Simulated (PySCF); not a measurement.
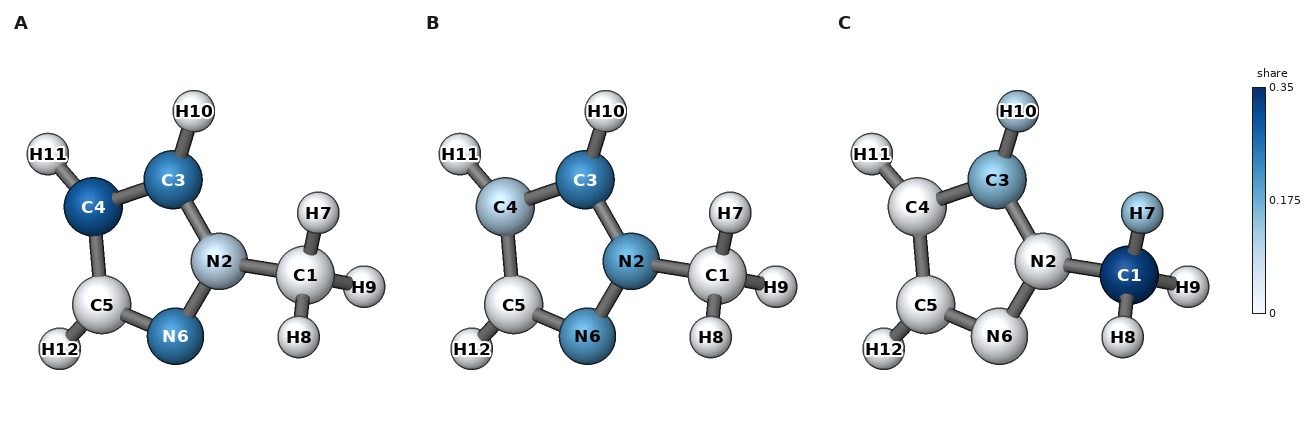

Each panel colours the atoms by their Löwdin share in one orbital (up to four of the largest shares; other atoms are shown as zero). Geometry: a frame of a GFN2-xTB molecular-dynamics simulation, not a minimum. Computed with PBE0/def2-SVPD (PySCF 2.14.0).

The panels show the HOMO, LUMO, LUMO+1, in some order. Which is which?

A: HOMO, −6.98 eV; C4 0.29, C3 0.24, N6 0.23, N2 0.10
B: LUMO, 0.36 eV; C3 0.24, N6 0.20, N2 0.20, C4 0.11
C: LUMO+1, 0.76 eV; C1 0.33, C3 0.15, H7 0.14, H10 0.12

Time and hardware: the TDDFT PBE0/def2-SVPD run behind this (12 atoms in its input) needed 11 s on one thread of Arm Neoverse V2, with a peak memory of 0.77 GiB. The host was shared with other jobs, which can slow a run.
